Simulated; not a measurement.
System: C$_{2}$W$_{2}$ (quintet).

```csv
atom,x (Å),y (Å),z (Å)
W,0.1684,-1.3406,-0.0014
W,-0.1686,1.3405,0.0006
C,1.2298,0.1549,-0.4053
C,-1.2295,-0.1549,0.4061
```

Geometry: PBE0-D4/def2-TZVP; ⟨S²⟩ = 6.17, above the pure value of 6.00; core potentials replace the inner electrons of W.

Level of theory: UKS PBE0-D4/def2-TZVP.

**What will maps of the electron density, electron localisation function and spin density show?**

C–W (1.88 Å): ρ at the midpoint is about 1.4 e/Å³; the ELF peaks at about 0.75 in the valence shell of C, 0.6 Å from its nucleus, and is about 0.45 at the midpoint.
W–W (2.70 Å): the density is about 0.56 e/Å³ at the midpoint; the ELF is about 0.35 at the midpoint.
The unpaired spin (4 electrons) lies mostly on W1 (about 2.2) and W2 (about 2.2), in electrons by Hirshfeld's partition, with opposite, polarisation-induced spin on C3 and C4.

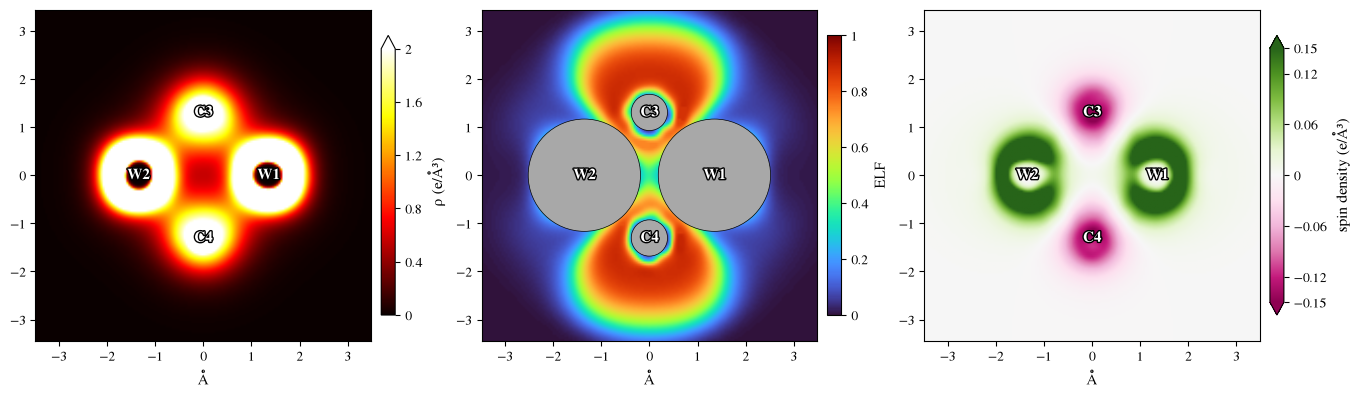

Computed electron density, electron localisation function and spin density on the molecular plane, in this order. Grey discs cover the atomic cores in the ELF map. 

A run of the PBE0-D4/def2-TZVP single point behind this (4 atoms in its input) took 8 s of wall time on 4 threads of Arm Neoverse V1. Launch command: `dft run in.yaml --threads 4 --pin off --events-out ev --progress --plain --max-ram 3916MiB`. The host was shared, so the time is rough. The program was a development build.
